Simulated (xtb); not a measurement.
**SiNH3OF (SMILES N[Si](O)F): GFN2-xTB**

We compute a geometry optimisation of SiNH3OF. 

Program for the calculation: xtb 6.7.1.

2 further runs of the same task are left out: 2 set aside as unsound or not needed.

## Step 1: The structure to begin with

SiNH3OF has 7 atoms, charge 0, and is taken as a doublet. As SMILES, `N[Si](O)F`. All atoms were displaced at random from a relaxed shape. The run starts from this shape.

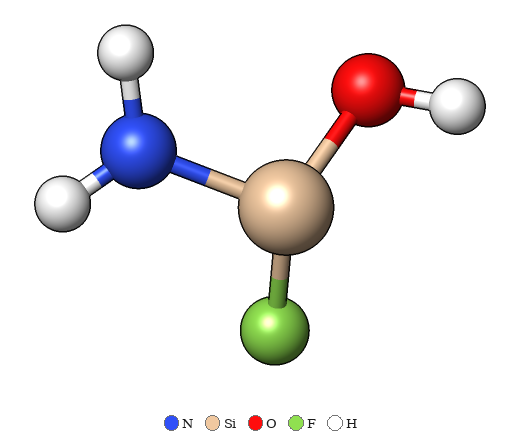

Viewed from a chosen angle; nitrogen blue, silicon light orange, oxygen red, fluorine green, hydrogen white.

## Step 2: A geometry optimisation at GFN2-xTB

mol.coord reads:

```
$coord
     -0.941423760766      1.925763201822     -0.102158594297  n
      0.075078818931     -0.910110998881      0.810201178672  si
      2.162224631797     -1.710410012660     -1.382523632776  o
     -2.388179184518     -2.623374497989      0.845784721599  f
      0.438227488301      3.266542784506     -0.811372808869  h
     -2.525807938175      2.694333713969      0.470787469428  h
      3.244130632668     -2.994743476001     -0.577575892731  h
$end
```

Command:

```bash
$ xtb mol.coord -u 1 --opt extreme | tee mol.out
```

The program printed:

```text
* xtb version 6.7.1
   ID    Z sym.   atoms
    1    7 n      1
    2   14 si     2
    3    8 o      3
    4    9 f      4
    5    1 h      5-7

           -------------------------------------------------
          |                Calculation Setup                |
           -------------------------------------------------

          program call               : xtb mol.coord -u 1 --opt extreme
          coordinate file            : mol.coord
          omp threads                :                     1

           -------------------------------------------------
          |                 G F N 2 - x T B                 |
           -------------------------------------------------

      * Hamiltonian:
        H0-scaling (s, p, d)           1.850000    2.230000    2.230000
        zeta-weighting                 0.500000
      * Dispersion:
        s8                             2.700000
        a1                             0.520000
        a2                             5.000000
        s9                             5.000000
      * Repulsion:
        kExp                           1.500000    1.000000
        rExp                           1.000000
      * Coulomb:
        alpha                          2.000000
        third order                    shell-resolved
        anisotropic                    true
        a3                             3.000000
        a5                             4.000000
        cn-shift                       1.200000
        cn-exp                         4.000000
        max-rad                        5.000000

          ...................................................
          :                      SETUP                      :
          :.................................................:
          :  # basis functions                  25          :
          :  # atomic orbitals                  24          :
          :  # shells                           12          :
          :  # electrons                        25          :
          :  max. iterations                   250          :
          :  Hamiltonian                  GFN2-xTB          :
          :  restarted?                      false          :
          :  GBSA solvation                  false          :
          :  PC potential                    false          :
          :  electronic temp.          300.0000000     K    :
          :  accuracy                    1.0000000          :
          :  -> integral cutoff          0.2500000E+02      :
          :  -> integral neglect         0.1000000E-07      :
          :  -> SCF convergence          0.1000000E-05 Eh   :
          :  -> wf. convergence          0.1000000E-03 e    :
          :  Broyden damping             0.4000000          :
          :  net charge                          0          :
          :  unpaired electrons                  1          :
          ...................................................

 iter      E             dE          RMSdq      gap      omega  full diag
   1    -15.0912755 -0.150913E+02  0.681E+00    4.28       0.0  T
   2    -15.1064592 -0.151837E-01  0.423E+00    4.38       1.0  T
   3    -15.1081333 -0.167419E-02  0.151E+00    4.43       1.0  T
[... 8 lines of this table left out ...]
  12    -15.1119969 -0.105558E-09  0.769E-05    4.49     491.8  T

   *** convergence criteria satisfied after 12 iterations ***

         #    Occupation            Energy/Eh            Energy/eV
      -------------------------------------------------------------
         1        2.0000           -0.8333341             -22.6762
       ...           ...                  ...                  ...
         7        2.0000           -0.5019727             -13.6594
         8        2.0000           -0.4988183             -13.5735
         9        2.0000           -0.4943081             -13.4508
[... 8 lines of this table left out ...]
        18                          0.0736093               2.0030
       ...                                ...                  ...
        24                          0.9537554              25.9530
      -------------------------------------------------------------
                  HL-Gap            0.1651607 Eh            4.4943 eV
             Fermi-level           -0.2772033 Eh           -7.5431 eV

 SCC (total)                   0 d,  0 h,  0 min,  0.005 sec
 SCC setup                      ...        0 min,  0.000 sec (  2.118%)
 Dispersion                     ...        0 min,  0.000 sec (  0.706%)
 classical contributions        ...        0 min,  0.000 sec (  0.330%)
 integral evaluation            ...        0 min,  0.001 sec ( 15.115%)
 iterations                     ...        0 min,  0.003 sec ( 52.524%)
 molecular gradient             ...        0 min,  0.001 sec ( 25.697%)
 printout                       ...        0 min,  0.000 sec (  3.310%)

[... 43 lines left out ...]
          :   energy convergence         0.5000000E-07 Eh   :
[... 27 lines left out ...]
 * total energy  :   -15.0155978 Eh     change       -0.9972467E-11 Eh
[... 33 lines left out ...]
 * total energy  :   -15.0266606 Eh     change       -0.2512467E-02 Eh
[... 33 lines left out ...]
 * total energy  :   -15.0281933 Eh     change       -0.5705110E-03 Eh
[... 33 lines left out ...]
 * total energy  :   -15.0285382 Eh     change       -0.2036568E-03 Eh
[... 33 lines left out ...]
 * total energy  :   -15.0287677 Eh     change       -0.1033456E-03 Eh
[... 37 lines left out ...]
 * total energy  :   -15.0290984 Eh     change       -0.1294744E-03 Eh
[... 35 lines left out ...]
 * total energy  :   -15.0294228 Eh     change       -0.1634750E-03 Eh
[... 33 lines left out ...]
 * total energy  :   -15.0298380 Eh     change       -0.1232722E-03 Eh
[... 33 lines left out ...]
 * total energy  :   -15.0302692 Eh     change       -0.2109242E-03 Eh
[... 33 lines left out ...]
 * total energy  :   -15.0307402 Eh     change       -0.1637001E-03 Eh
[... 44 lines left out ...]
 * total energy  :   -15.0309702 Eh     change       -0.3440398E-03 Eh
[... 37 lines left out ...]
 * total energy  :   -15.0315109 Eh     change       -0.1994581E-03 Eh
[... 33 lines left out ...]
 * total energy  :   -15.0314854 Eh     change        0.2877585E-03 Eh
[... 35 lines left out ...]
 * total energy  :   -15.0321393 Eh     change       -0.1046756E-03 Eh
[... 35 lines left out ...]
 * total energy  :   -15.0324388 Eh     change       -0.1780157E-03 Eh
[... 35 lines left out ...]
 * total energy  :   -15.0325839 Eh     change       -0.7951338E-04 Eh
[... 37 lines left out ...]
 * total energy  :   -15.0326459 Eh     change       -0.1724320E-04 Eh
[... 37 lines left out ...]
 * total energy  :   -15.0326585 Eh     change       -0.1898881E-05 Eh
[... 36 lines left out ...]
 * total energy  :   -15.0326626 Eh     change       -0.1741990E-05 Eh
[... 33 lines left out ...]
 * total energy  :   -15.0326642 Eh     change       -0.7167841E-06 Eh
[... 32 lines left out ...]
 * total energy  :   -15.0326650 Eh     change       -0.3546741E-06 Eh
[... 43 lines left out ...]
 * total energy  :   -15.0326663 Eh     change       -0.4167267E-06 Eh
[... 31 lines left out ...]
 * total energy  :   -15.0326667 Eh     change       -0.1269643E-06 Eh
[... 31 lines left out ...]
 * total energy  :   -15.0326668 Eh     change       -0.3149906E-07 Eh
[... 20 lines left out ...]
   *** GEOMETRY OPTIMIZATION CONVERGED AFTER 48 ITERATIONS ***
[... 18 lines left out ...]
 final structure:
[... 51 lines left out ...]
          :  -> SCF convergence          0.1000000E-05 Eh   :
[... 11 lines left out ...]
   *** convergence criteria satisfied after 3 iterations ***
[... 1 line left out ...]
         #    Occupation            Energy/Eh            Energy/eV
      -------------------------------------------------------------
         1        2.0000           -0.8254307             -22.4611
       ...           ...                  ...                  ...
         7        2.0000           -0.4997553             -13.5990
         8        2.0000           -0.4950920             -13.4721
         9        2.0000           -0.4830767             -13.1452
[... 8 lines of this table left out ...]
        18                          0.0698254               1.9000
       ...                                ...                  ...
        24                          0.9011616              24.5219
      -------------------------------------------------------------
                  HL-Gap            0.1664719 Eh            4.5299 eV
             Fermi-level           -0.2878908 Eh           -7.8339 eV

 SCC (total)                   0 d,  0 h,  0 min,  0.003 sec
 SCC setup                      ...        0 min,  0.000 sec (  2.208%)
 Dispersion                     ...        0 min,  0.000 sec (  0.627%)
 classical contributions        ...        0 min,  0.000 sec (  0.233%)
 integral evaluation            ...        0 min,  0.001 sec ( 25.083%)
 iterations                     ...        0 min,  0.001 sec ( 21.646%)
 molecular gradient             ...        0 min,  0.001 sec ( 45.599%)
 printout                       ...        0 min,  0.000 sec (  4.348%)

         :::::::::::::::::::::::::::::::::::::::::::::::::::::
         ::                     SUMMARY                     ::
         :::::::::::::::::::::::::::::::::::::::::::::::::::::
         :: total energy             -15.032666800238 Eh    ::
         :: gradient norm              0.000039158417 Eh/a0 ::
         :: HOMO-LUMO gap              4.529931126921 eV    ::
         ::.................................................::
         :: SCC energy               -15.127891835393 Eh    ::
         :: -> isotropic ES            0.056135464575 Eh    ::
         :: -> anisotropic ES         -0.000744949936 Eh    ::
         :: -> anisotropic XC          0.000200540263 Eh    ::
         :: -> dispersion             -0.003053018942 Eh    ::
         :: repulsion energy           0.095225035155 Eh    ::
         :: add. restraining           0.000000000000 Eh    ::
         :: total charge               0.000000000000 e     ::
         :::::::::::::::::::::::::::::::::::::::::::::::::::::

           -------------------------------------------------
          |                Property Printout                |
           -------------------------------------------------

    * Orbital Energies and Occupations

         #    Occupation            Energy/Eh            Energy/eV
      -------------------------------------------------------------
         1        2.0000           -0.8254307             -22.4611
         2        2.0000           -0.7104663             -19.3328
         3        2.0000           -0.6380546             -17.3623
[... 20 lines of this table left out ...]
        24                          0.9011616              24.5219
      -------------------------------------------------------------
                  HL-Gap            0.1664719 Eh            4.5299 eV
             Fermi-level           -0.2878908 Eh           -7.8339 eV

     #   Z          covCN         q      C6AA      α(0)
     1   7 n        2.541    -0.386    30.025     8.138
     2  14 si       2.300     0.526   176.296    28.661
     3   8 o        1.575    -0.466    22.231     6.362
     4   9 f        0.705    -0.292    12.244     4.132
     5   1 h        0.861     0.153     1.379     1.839
     6   1 h        0.861     0.160     1.334     1.809
     7   1 h        0.810     0.306     0.703     1.317

 Mol. C6AA /au·bohr⁶  :        866.368603
 Mol. C8AA /au·bohr⁸  :      32630.054008
 Mol. α(0) /au        :         52.258337

Wiberg/Mayer (AO) data.
largest (>0.10) Wiberg bond orders for each atom

 ---------------------------------------------------------------------------
     #   Z sym  total        # sym  WBO       # sym  WBO       # sym  WBO
 ---------------------------------------------------------------------------
     1   7 n    3.208 --     2 si   1.156     5 h    0.972     6 h    0.968
     2  14 si   3.428 --     3 o    1.190     1 n    1.156     4 f    1.044
     3   8 o    2.170 --     2 si   1.190     7 h    0.869
     4   9 f    1.150 --     2 si   1.044
     5   1 h    0.976 --     1 n    0.972
     6   1 h    0.974 --     1 n    0.968
     7   1 h    0.906 --     3 o    0.869
 ---------------------------------------------------------------------------

Topologies differ in total number of bonds
Writing topology from bond orders to xtbtopo.mol

molecular dipole:
                 x           y           z       tot (Debye)
 q only:        0.227       0.672      -0.058
   full:        0.107       0.828      -0.358       2.309
molecular quadrupole (traceless):
                xx          xy          yy          xz          yz          zz
 q only:       -2.649      -2.392       0.247      -0.812       2.440       2.403
  q+dip:       -3.228      -2.976       1.750      -1.567       3.365       1.478
   full:       -3.096      -3.122       2.075      -2.024       3.249       1.020

           -------------------------------------------------
          |                Geometry Summary                 |
           -------------------------------------------------

      molecular mass/u    :       80.1138323
   center of mass at/Å    :       -0.0187062      -0.4806451       0.2815708
  moments of inertia/u·Å² :        0.6876037E+02   0.7593118E+02   0.1287896E+03
rotational constants/cm⁻¹ :        0.2451649E+00   0.2220120E+00   0.1308928E+00

 * 5 selected distances

     #   Z          #   Z                                           value/Å
     1   7 n        2  14 si                                      1.7292949 (max)
     2  14 si       3   8 o                                       1.6126155
     1   7 n        5   1 h                                       1.0067990
     1   7 n        6   1 h                                       1.0074393
     3   8 o        7   1 h                                       0.9612868 (min)

 * 4 distinct bonds (by element types)

   Z      Z             #   av. dist./Å        max./Å        min./Å
   1 H    7 N           2     1.0071192     1.0074393     1.0067990
   1 H    8 O           1     0.9612868     0.9612868     0.9612868
   7 N   14 Si          1     1.7292949     1.7292949     1.7292949
   8 O   14 Si          1     1.6126155     1.6126155     1.6126155

optimized geometry written to: xtbopt.coord

           -------------------------------------------------
          | TOTAL ENERGY              -15.032666800238 Eh   |
          | GRADIENT NORM               0.000039158417 Eh/α |
          | HOMO-LUMO GAP               4.529931126921 eV   |
           -------------------------------------------------

------------------------------------------------------------------------
------------------------------------------------------------------------
 total:
 * wall-time:     0 d,  0 h,  0 min,  0.194 sec
 *  cpu-time:     0 d,  0 h,  0 min,  0.193 sec
 * ratio c/w:     0.995 speedup
 SCF:
 * wall-time:     0 d,  0 h,  0 min,  0.005 sec
 *  cpu-time:     0 d,  0 h,  0 min,  0.005 sec
 * ratio c/w:     1.000 speedup
 ANC optimizer:
 * wall-time:     0 d,  0 h,  0 min,  0.175 sec
 *  cpu-time:     0 d,  0 h,  0 min,  0.174 sec
 * ratio c/w:     0.996 speedup
```

Standard error:

```text
normal termination of xtb
```

Wall time 0.23 s (1 thread of Intel Xeon at 2.70GHz, shared host).

The path in brief:

```tsv
step	energy from the first frame kept (eV)
0	0.0000
2	-0.3010
4	-0.3427
6	-0.3521
8	-0.3584
10	-0.3674
12	-0.3762
14	-0.3875
16	-0.3992
18	-0.4120
20	-0.4183
22	-0.4330
24	-0.4323
26	-0.4501
28	-0.4583
30	-0.4622
32	-0.4639
34	-0.4642
36	-0.4644
38	-0.4644
40	-0.4644
42	-0.4645
44	-0.4645
46	-0.4645
47	-0.4645
```

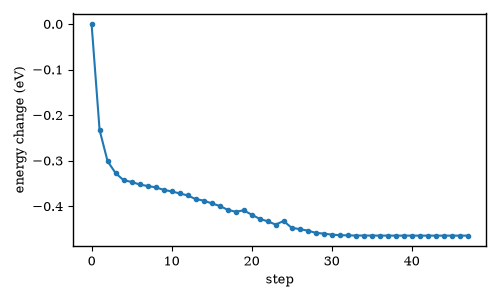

Energy along the run.

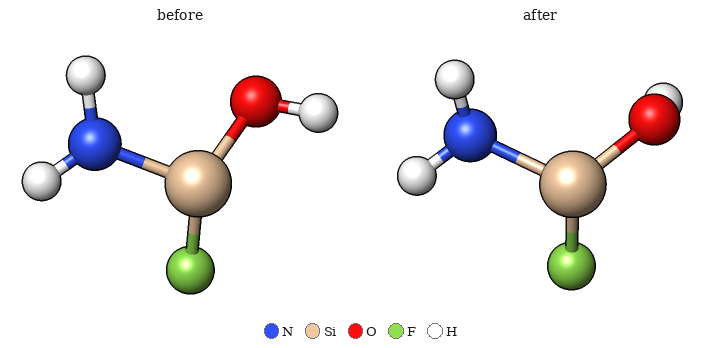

Before and after, at one scale.

After the run. Bond lengths: N1–Si2 1.729 Å, Si2–O3 1.613 Å, Si2–F4 1.627 Å, N1–H5 1.007 Å, N1–H6 1.007 Å, O3–H7 0.961 Å. Angles: N1–Si2–O3 112.3°, N1–Si2–F4 101.7°, O3–Si2–F4 107.5°, Si2–N1–H5 118.6°, Si2–N1–H6 117.6°, Si2–O3–H7 120.1°, H5–N1–H6 110.3°.

## Step 3: What came out

At GFN2-xTB:

| quantity | value |
| --- | --- |
| total energy at the end | -15.03267 Eh |
| dipole moment | 2.31 D |
| HOMO energy (partly filled) | -8.19 eV |
| LUMO energy | -3.66 eV |
| dispersion energy | -8.02 kJ/mol |
| mean polarisability (D4 model) | 52.3 bohr³ |

What this shows: At the final geometry: Bond lengths: N1–Si2 1.729 Å, Si2–O3 1.613 Å, Si2–F4 1.627 Å, N1–H5 1.007 Å, N1–H6 1.007 Å, O3–H7 0.961 Å. Angles: N1–Si2–O3 112.3°, N1–Si2–F4 101.7°, O3–Si2–F4 107.5°, Si2–N1–H5 118.6°, Si2–N1–H6 117.6°, Si2–O3–H7 120.1°, H5–N1–H6 110.3°. The optimisation took 48 steps and changed the energy by -0.464 eV. Mulliken charges run from -0.47 on O3 to +0.53 on Si2.
